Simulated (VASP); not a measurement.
# Gap, carriers and strain in AsP

The runs below take AsP at its given cell and follow the band edges through several levels. The cell is generated by rule, not measured, and may not be a known phase.

Main program and level: VASP 6.6.1; PBEsol; plane waves and PAW (As, P), in the first sound run; inputs show where later runs differ.

The structure was built from a prototype and need not be the compound's stable phase.

## (1) Set-up

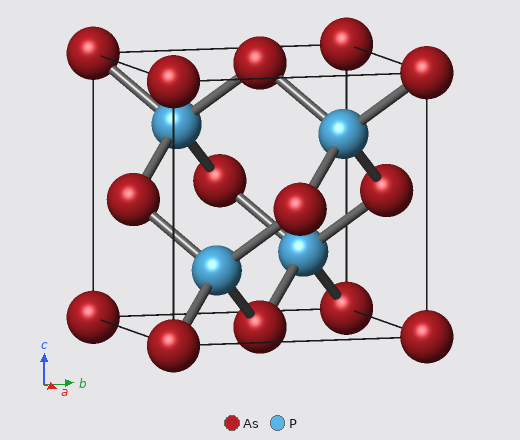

The cell as given, slightly off an axis (arsenic red, phosphorus blue). This picture shows the conventional cell, with its axes. Bonds to atoms that aren't drawn are left out. Some periodic images of atoms are drawn too.

Structure file:

```cif
data_structure
_symmetry_space_group_name_H-M 'P 1'
_symmetry_Int_Tables_number 1
_cell_length_a 3.7395
_cell_length_b 3.7395
_cell_length_c 3.7395
_cell_angle_alpha 60.000
_cell_angle_beta 60.000
_cell_angle_gamma 60.000
_cell_volume 36.98
loop_
_atom_site_label
_atom_site_type_symbol
_atom_site_fract_x
_atom_site_fract_y
_atom_site_fract_z
_atom_site_occupancy
As1 As 0.00000 0.00000 0.00000 1
P2 P 0.25000 0.25000 0.25000 1
```

## (2) Relaxation of the atoms

The cell is kept as given; the atoms are relaxed first, so that no residual force shifts the band edges.

INCAR reads:

```
SYSTEM = AsP
PREC = Accurate
ENCUT = 400
EDIFF = 1E-06
NELM = 100
ISMEAR = 0
SIGMA = 0.02
LREAL = .FALSE.
ALGO = Normal
GGA = PS
NBANDS = 11
LORBIT = 11
LWAVE = .FALSE.
LCHARG = .FALSE.
KPAR = 4
IBRION = 2
NSW = 40
ISIF = 2
EDIFFG = -0.005
```

POSCAR reads:

```
AsP
1.0
    0.0000000000      2.6442600000      2.6442600000
    2.6442600000      0.0000000000      2.6442600000
    2.6442600000      2.6442600000      0.0000000000
As P
1 1
Direct
    0.0000000000      0.0000000000      0.0000000000
    0.2500000000      0.2500000000      0.2500000000
```

KPOINTS reads:

```
Automatic mesh
0
Gamma
10 10 10
0 0 0
```

The projector-augmented-wave data sets are As and P (PBE family, release 64).

Launch:

```console
$ mpirun -np 4 vasp_std
```

The program printed:

```text
[banner, memory and clock lines left out]
running    4 mpi-ranks, on    1 nodes
 distrk:  each k-point on    1 cores,    4 groups
 distr:  one band on    1 cores,    1 groups

 POSCAR found type information on POSCAR AsP
 POSCAR found :  2 types and       2 ions
|                                                                             |
|               ----> ADVICE to this user running VASP <----                  |
|                                                                             |
|     You enforced a specific xc type in the INCAR file but a different       |
|     [... a line on the potential file left out ...]
|     I HOPE YOU KNOW WHAT YOU ARE DOING!                                     |
|                                                                             |

 LDA part: xc-table for (Slater+PW92), standard interpolation
 POSCAR, INCAR and KPOINTS ok, starting setup
 FFT: planning ... GRIDC
 FFT: planning ... GRID_SOFT
 FFT: planning ... GRID
 WAVECAR not read
 entering main loop
       N       E                     dE             d eps       ncg     rms          rms(c)
DAV:   1     0.181901769102E+02    0.18190E+02   -0.38900E+03  1034   0.632E+02
DAV:   2    -0.849274670407E+01   -0.26683E+02   -0.25746E+02  1429   0.110E+02
DAV:   3    -0.938598549901E+01   -0.89324E+00   -0.89047E+00  1333   0.184E+01
DAV:   4    -0.939109820651E+01   -0.51127E-02   -0.51117E-02  1181   0.170E+00
DAV:   5    -0.939114431548E+01   -0.46109E-04   -0.46108E-04  1323   0.154E-01    0.782E+00
DAV:   6    -0.931065816209E+01    0.80486E-01   -0.88163E-02  1177   0.135E+00    0.466E+00
DAV:   7    -0.928341964317E+01    0.27239E-01   -0.56923E-02  1238   0.124E+00    0.536E-01
DAV:   8    -0.928264047651E+01    0.77917E-03   -0.43451E-03  1138   0.369E-01    0.110E-01
DAV:   9    -0.928261764493E+01    0.22832E-04   -0.30535E-04  1211   0.112E-01    0.473E-02
DAV:  10    -0.928261310703E+01    0.45379E-05   -0.19007E-05  1209   0.215E-02    0.789E-03
DAV:  11    -0.928261320092E+01   -0.93888E-07   -0.13858E-06   721   0.842E-03
   1 F= -.92826132E+01 E0= -.92824099E+01  d E =-.928261E+01
 curvature:   0.00 expect dE= 0.000E+00 dE for cont linesearch  0.000E+00
 trial: gam= 0.00000 g(F)=  0.337E-46 g(S)=  0.000E+00 ort = 0.000E+00 (trialstep = 0.100E+01)
 search vector abs. value=  0.100E-09
 reached required accuracy - stopping structural energy minimisation
```

Run time: 3.6 s. Hardware: 4 MPI ranks of Intel Xeon Platinum 8488C (Sapphire Rapids), shared host; peak memory 0.55 GiB; 12 s of CPU time.

Lines that name or quote the potential files are left out of all logs, and their timing lines are given in words.

Parts of OUTCAR (step 2):

```text
ion  position               nearest neighbor table
   1  0.000  0.000  0.000-   2 2.29   2 2.29   2 2.29   2 2.29
   2  0.250  0.250  0.250-   1 2.29   1 2.29   1 2.29   1 2.29

  LATTYP: Found a face centered cubic cell.
 ALAT       =     5.2885200000

 Subroutine GETGRP returns: Found 24 space group operations
 (whereof 24 operations were pure point group operations)

The static configuration has the point symmetry T_d .

 Found     47 irreducible k-points:

   k-points           NKPTS =     47   k-points in BZ     NKDIM =     47   number of bands    NBANDS=     11

   dimension x,y,z NGX =    24 NGY =   24 NGZ =   24
   dimension x,y,z NGXF=    48 NGYF=   48 NGZF=   48

   ENCUT  =  400.0 eV  29.40 Ry    5.42 a.u.   6.10  6.10  6.10*2*pi/ulx,y,z

   NELECT =      10.0000    total number of electrons

 k-points in reciprocal lattice and weights: Automatic mesh
   0.00000000  0.00000000  0.00000000       0.001
   0.10000000  0.00000000  0.00000000       0.008
   0.20000000  0.00000000  0.00000000       0.008
   0.30000000  0.00000000  0.00000000       0.008
   0.40000000  0.00000000  0.00000000       0.008
   0.50000000  0.00000000  0.00000000       0.004
   0.10000000  0.10000000  0.00000000       0.006
   0.20000000  0.10000000  0.00000000       0.024
   0.30000000  0.10000000  0.00000000       0.024
[...]
-0.30000000  0.40000000  0.20000000       0.024
  -0.30000000  0.50000000  0.20000000       0.012

 average (electrostatic) potential at core
       1 -48.4452       2 -82.6064

 E-fermi :   7.1209

 k-point     1 :       0.0000    0.0000    0.0000
  band No.  band energies     occupation
      1      -9.5135      2.00000
      2       3.9262      2.00000
      3       3.9262      2.00000
      4       3.9262      2.00000
      5       4.4247      2.00000
      6       7.1962      0.00000
      7       7.1962      0.00000
      8       7.1962      0.00000
      9      12.7427      0.00000
     10      14.4056      0.00000
    ...

 k-point     2 :       0.1000    0.0000    0.0000
  band No.  band energies     occupation
      1      -9.3828      2.00000
      2       2.1566      2.00000
      3       3.7309      2.00000
      4       3.7309      2.00000
      5       5.4690      2.00000
      6       7.4814      0.00000
      7       7.4814      0.00000
      8       7.7128      0.00000
      9      13.3129      0.00000
     10      13.9746      0.00000
    ...

 k-point     3 :       0.2000    0.0000    0.0000
  band No.  band energies     occupation
      1      -8.9992      2.00000
      2       0.1317      2.00000
      3       3.3310      2.00000
      4       3.3310      2.00000
      5       5.4433      2.00000
      6       8.0496      0.00000
      7       8.0496      0.00000
      8       9.3750      0.00000
      9      13.5601      0.00000
     10      13.5601      0.00000
    ...

  Total        4.7306809      4.7306809      4.7306809      0.0000000      0.0000000      0.0000000
  in kB      204.9706968    204.9706968    204.9706968      0.0000000      0.0000000      0.0000000
  external PRESSURE =     204.9706968 kB  Pullay stress =       0.0000000 kB

  energy-cutoff  :      400.00
  volume of cell :       36.98
      direct lattice vectors                 reciprocal lattice vectors
     0.000000000  2.644260000  2.644260000    -0.189088819  0.189088819  0.189088819
     2.644260000  0.000000000  2.644260000     0.189088819 -0.189088819  0.189088819
     2.644260000  2.644260000  0.000000000     0.189088819  0.189088819 -0.189088819

 POSITION                                       TOTAL-FORCE (eV/Angst)
 -----------------------------------------------------------------------------------
      0.00000      0.00000      0.00000        -0.000000     -0.000000     -0.000000
      1.32213      1.32213      1.32213         0.000000      0.000000      0.000000
 -----------------------------------------------------------------------------------
    total drift:                               -0.000001     -0.000001     -0.000001

  FREE ENERGIE OF THE ION-ELECTRON SYSTEM (eV)
  ---------------------------------------------------
  free  energy   TOTEN  =        -9.2826132009 eV

  energy  without entropy=       -9.2822066626  energy(sigma->0) =       -9.28240993

 reached required accuracy - stopping structural energy minimisation

 total charge
# of ion       s       p       d       tot
------------------------------------------
    1        1.313   1.427   0.120   2.861
    2        1.113   1.371   0.000   2.484
--------------------------------------------------
tot          2.427   2.799   0.120   5.345

[... 3 further parts left out ...]
```

The PAW data sets were made with PBE, which is usual practice but a small mismatch for other functionals. The run keeps the 24 symmetry operations of its start, so it cannot find a distortion of lower symmetry.

The forces vanish from the start, and no atom moves.

This step gave:

```
electronic cycles       : 11
electrons               : 10
bands                   : 11
irreducible k-points    : 47
symmetry operations     : 24
free energy (TOTEN)     : -9.283 eV
energy at zero smearing : -9.282 eV
Fermi energy            : 7.121 eV
pressure                : 20.50 GPa
metallic                : yes
```

## (3) Bands on a dense mesh

A dense even mesh and a path are solved together, since either alone can miss a band edge.

INCAR, as its differences from that of step 2:

```diff
@@ -10,3 +10,3 @@
 GGA = PS
-NBANDS = 11
+NBANDS = 17
 LORBIT = 11
@@ -15,5 +15,2 @@
 KPAR = 4
-IBRION = 2
-NSW = 40
 ISIF = 2
-EDIFFG = -0.005
```

POSCAR is that of step 2.

KPOINTS reads:

```
Automatic mesh
0
Gamma
14 14 14
0 0 0
```

KPOINTS_OPT reads:

```
Line mode
24
Line-mode
Reciprocal
  0.00000000   0.00000000   0.00000000 GAMMA
  0.50000000   0.00000000   0.50000000 X

  0.50000000   0.00000000   0.50000000 X
  0.50000000   0.25000000   0.75000000 W

  0.50000000   0.25000000   0.75000000 W
  0.37500000   0.37500000   0.75000000 K

  0.37500000   0.37500000   0.75000000 K
  0.00000000   0.00000000   0.00000000 GAMMA

  0.00000000   0.00000000   0.00000000 GAMMA
  0.50000000   0.50000000   0.50000000 L

  0.50000000   0.50000000   0.50000000 L
  0.62500000   0.25000000   0.62500000 U

  0.62500000   0.25000000   0.62500000 U
  0.50000000   0.25000000   0.75000000 W

  0.50000000   0.25000000   0.75000000 W
  0.50000000   0.50000000   0.50000000 L

  0.50000000   0.50000000   0.50000000 L
  0.37500000   0.37500000   0.75000000 K

  0.62500000   0.25000000   0.62500000 U
  0.50000000   0.00000000   0.50000000 X
```

Launch:

```console
$ mpirun -np 4 vasp_std
```

The program printed:

```text
[banner, memory and clock lines left out]
running    4 mpi-ranks, on    1 nodes
 distrk:  each k-point on    1 cores,    4 groups
 distr:  one band on    1 cores,    1 groups

 POSCAR found type information on POSCAR AsP
 POSCAR found :  2 types and       2 ions
 [... a notice as in an earlier step ...]

 LDA part: xc-table for (Slater+PW92), standard interpolation
 POSCAR, INCAR and KPOINTS ok, starting setup
 FFT: planning ... GRIDC
 FFT: planning ... GRID_SOFT
 FFT: planning ... GRID
 WAVECAR not read
 entering main loop
       N       E                     dE             d eps       ncg     rms          rms(c)
DAV:   1     0.171597791247E+02    0.17160E+02   -0.36727E+03  3536   0.410E+02
DAV:   2    -0.852465717427E+01   -0.25684E+02   -0.24632E+02  4779   0.882E+01
DAV:   3    -0.937618142970E+01   -0.85152E+00   -0.84794E+00  4342   0.134E+01
DAV:   4    -0.937965424473E+01   -0.34728E-02   -0.34724E-02  4638   0.105E+00
DAV:   5    -0.937967165819E+01   -0.17413E-04   -0.17413E-04  4344   0.749E-02    0.786E+00
DAV:   6    -0.929858939139E+01    0.81082E-01   -0.67188E-02  4443   0.874E-01    0.466E+00
DAV:   7    -0.927119584049E+01    0.27394E-01   -0.42442E-02  4502   0.827E-01    0.537E-01
DAV:   8    -0.927047526878E+01    0.72057E-03   -0.37845E-03  4184   0.256E-01    0.122E-01
DAV:   9    -0.927044522872E+01    0.30040E-04   -0.25386E-04  4363   0.712E-02    0.359E-02
DAV:  10    -0.927043605896E+01    0.91698E-05   -0.24832E-05  4215   0.173E-02    0.104E-02
DAV:  11    -0.927043607471E+01   -0.15755E-07   -0.22119E-06  4072   0.670E-03
   1 F= -.92704361E+01 E0= -.92702607E+01  d E =-.350668E-03
 Start KPOINTS_OPT (optional k-point list driver)
k-point batch [1-104\240]
       N       E                     dE             ncg
DAV:   1     0.270344676687E+04   -0.22708E+05     3536
DAV:   2     0.828455383846E+02   -0.26206E+04     4703
DAV:   3    -0.551570668566E+01   -0.88361E+02     4364
DAV:   4    -0.586148352956E+01   -0.34578E+00     4876
DAV:   5    -0.586314363350E+01   -0.16601E-02     4355
DAV:   6    -0.586315517765E+01   -0.11544E-04     4765
DAV:   7    -0.586315526965E+01   -0.91995E-07     3636
[...]
k-point batch [209-240\240]
       N       E                     dE             ncg
DAV:   1     0.239143264749E+05   -0.10938E+05     1088
DAV:   2     0.231396484629E+05   -0.77468E+03     1469
DAV:   3     0.231158738449E+05   -0.23775E+02     1344
DAV:   4     0.231157711503E+05   -0.10269E+00     1424
DAV:   5     0.231157705946E+05   -0.55576E-03     1327
DAV:   6     0.231157705903E+05   -0.42661E-05     1336
DAV:   7     0.231157705903E+05   -0.35390E-07     1153
```

The job ended after 17 s (4 MPI ranks; peak memory 0.74 GiB; 66 s of CPU time).

From OUTCAR (step 3):

```text
The static configuration has the point symmetry T_d .

 Found    104 irreducible k-points:

   k-points           NKPTS =    104   k-points in BZ     NKDIM =    104   number of bands    NBANDS=     17

   NELECT =      10.0000    total number of electrons

 E-fermi :   7.3161

 k-point     1 :       0.0000    0.0000    0.0000
  band No.  band energies     occupation
    ...
      4       3.9291      2.00000
      5       4.4285      2.00000
      6       7.1981      2.00000
      7       7.1981      2.00000
      8       7.1981      2.00000
      9      12.7435      0.00000
     10      14.4068      0.00000
     11      14.4068      0.00000
     12      17.4546      0.00000
     13      17.4546      0.00000
    ...

 k-point     2 :       0.0714    0.0000    0.0000
  band No.  band energies     occupation
      1      -9.4438      2.00000
      2       2.7429      2.00000
      3       3.8236      2.00000
      4       3.8236      2.00000
      5       5.2660      2.00000
      6       7.3515      0.01232
      7       7.3515      0.01232
      8       7.4335      0.00000
      9      13.0473      0.00000
     10      14.1511      0.00000
    ...

  Total        4.8003731      4.8003731      4.8003731      0.0000000      0.0000000      0.0000000
  in kB      207.9903162    207.9903162    207.9903162      0.0000000      0.0000000      0.0000000
  external PRESSURE =     207.9903162 kB  Pullay stress =       0.0000000 kB

 POSITION                                       TOTAL-FORCE (eV/Angst)
 -----------------------------------------------------------------------------------
      0.00000      0.00000      0.00000         0.000000      0.000000      0.000000
      1.32213      1.32213      1.32213        -0.000000     -0.000000     -0.000000
 -----------------------------------------------------------------------------------
    total drift:                               -0.000001     -0.000001     -0.000001

  FREE ENERGIE OF THE ION-ELECTRON SYSTEM (eV)
  ---------------------------------------------------
  free  energy   TOTEN  =        -9.2704360747 eV

  energy  without entropy=       -9.2700854063  energy(sigma->0) =       -9.27026074

 total charge
# of ion       s       p       d       tot
------------------------------------------
    1        1.313   1.430   0.119   2.862
    2        1.116   1.369   0.000   2.485
--------------------------------------------------
tot          2.429   2.799   0.119   5.347

[... 6 parts as in an earlier step ...]

[... 6 further parts left out ...]
```

This step gave:

- bands: 17
- irreducible k-points: 104
- free energy (TOTEN): -9.270 eV
- energy at zero smearing: -9.270 eV
- Fermi energy: 7.316 eV
- pressure: 20.80 GPa

Electronic bands along the path, in eV, zero at the Fermi level; # counts the bands kept:

```tsv
point	#1	#2	#3	#4	#5	#6	#7	#8
Γ	-3.39	-3.39	-3.39	-2.89	-0.12	-0.12	-0.12	5.43
X	-12.40	-6.28	-6.28	-1.78	-1.68	6.92	6.92	9.01
W	-12.30	-7.08	-7.02	1.54	2.12	2.23	2.50	8.41
K	-11.97	-7.48	-5.85	-1.33	1.64	4.86	4.86	5.85
Γ	-3.39	-3.39	-3.39	-2.89	-0.12	-0.12	-0.12	5.43
L	-11.12	-4.69	-4.69	-2.55	1.22	1.22	5.87	8.45
U	-11.97	-7.48	-5.85	-1.33	1.64	4.86	4.86	5.85
W	-12.30	-7.08	-7.02	1.54	2.12	2.23	2.50	8.41
L	-11.12	-4.69	-4.69	-2.55	1.22	1.22	5.87	8.45
K	-11.97	-7.48	-5.85	-1.33	1.64	4.86	4.86	5.85
jump to U	-11.97	-7.48	-5.85	-1.33	1.64	4.86	4.86	5.85
X	-12.40	-6.28	-6.28	-1.78	-1.68	6.92	6.92	9.01
```

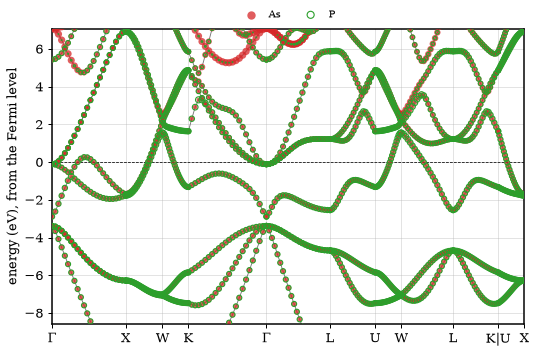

Electronic bands along the path; dots are coloured as in the legend, and their area grows with the weight.

Of the bands kept, 4 cross the Fermi level on this path.

(Continued in part 2 of 2.)

[Lines on the potential files, build, host, timing and source positions are cut from VASP's logs without a mark.]

[Logs are printed without paths, hosts, clocks, repeated set-up lines and the standing remarks that a program may print on its own settings, such as how far it seeks lower states.]

[Hosts, paths, dates, database ids (printed as entryN), source tags and the programs' standing remarks are cut or masked in the printed files.]

[In band tables of VASP the shares of atoms and orbitals are scaled to a sum of 1 inside the atoms' spheres.]
